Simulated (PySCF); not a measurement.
```xyz
14
charge 0, multiplicity 1
N     3.7402    0.2350    0.3844
C     2.8116    1.0266    0.7244
C     1.4043    0.6803    0.6360
C     0.3308    0.1552    0.4734
C    -1.0457   -0.2637    0.6638
C    -1.7637   -1.1472   -0.3187
C    -2.2424    0.2546   -0.1954
H     3.4630   -0.7454    0.1862
H     3.1931    2.0444    0.9467
H    -1.2853   -0.4909    1.7666
H    -2.4290   -1.8529    0.2048
H    -1.2181   -1.5112   -1.1652
H    -2.0523    1.1949   -0.8645
H    -3.2718    0.4290    0.2110
```

Geometry: a distorted geometry made from a computed GFN2-xTB structure, not a minimum.

Describe the molecule in this file.

Formula C₆H₇N. As SMILES it reads `[H]/N=C\C#CC1CC1`. Independent rings (smallest set): 1 of 3 members. Among its groups: alkyne, imine. Coordination, clear cases only: 1 N bent; 1 C trigonal planar.

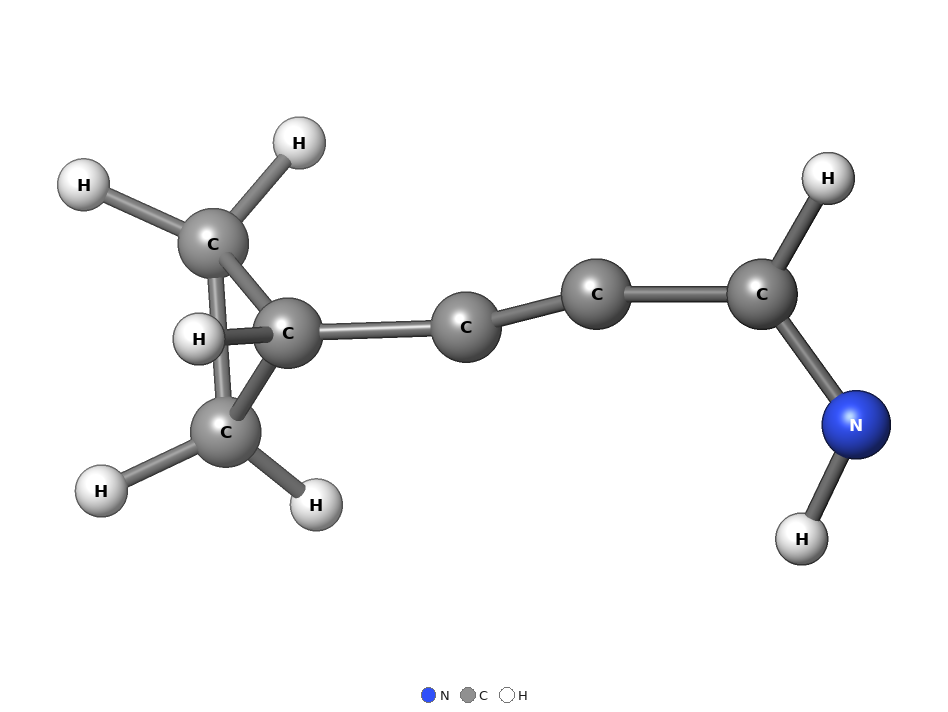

The TDDFT B3LYP/def2-SVPD run behind this (14 atoms in its input) needed 25 s of wall time on one thread of Intel Xeon Platinum 8488C, with a peak memory of 0.8 GiB. The host was shared with other jobs.
